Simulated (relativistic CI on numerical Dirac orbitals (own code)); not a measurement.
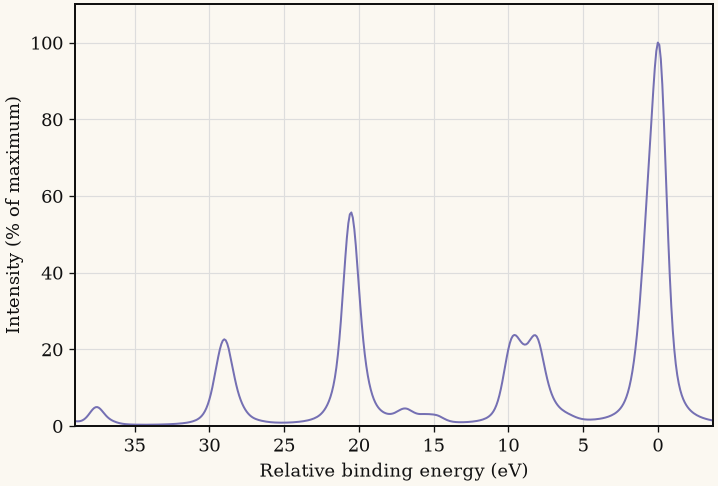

2p photoemission of nominal Cu³⁺ (d⁸) with Δ = −1, U_dd = 6.4, U_pd = 8.3, 10Dq = −0.4 (ligand 0), V(eg) = 1.92, V(t2g) = −3.27 eV, final-state hopping scaled by 1. Charge-transfer multiplet model of a cubic metal–ligand cluster, up to 2 ligand holes (L), atomic integrals computed for Dirac–Coulomb–Breit ions and scaled by 0.8, 300 K, Voigt broadening (Lorentzian 0.6 eV, Gaussian 0.8 eV). Energies are counted from the highest peak in the lower part of the range.

What does the figure show?

The main maxima lie at 0.0 eV (100), 8.2 eV (24), 9.6 eV (24), 20.5 eV (56) and 29.0 eV (23), heights in % of the largest. The features below about 13 eV belong to the 2p₃/₂ hole, those above mostly to the 2p₁/₂ hole. The ground state is 39 % d⁸, 53 % d⁹L and 9 % d¹⁰L², with 8.70 d electrons and S = 1.00.
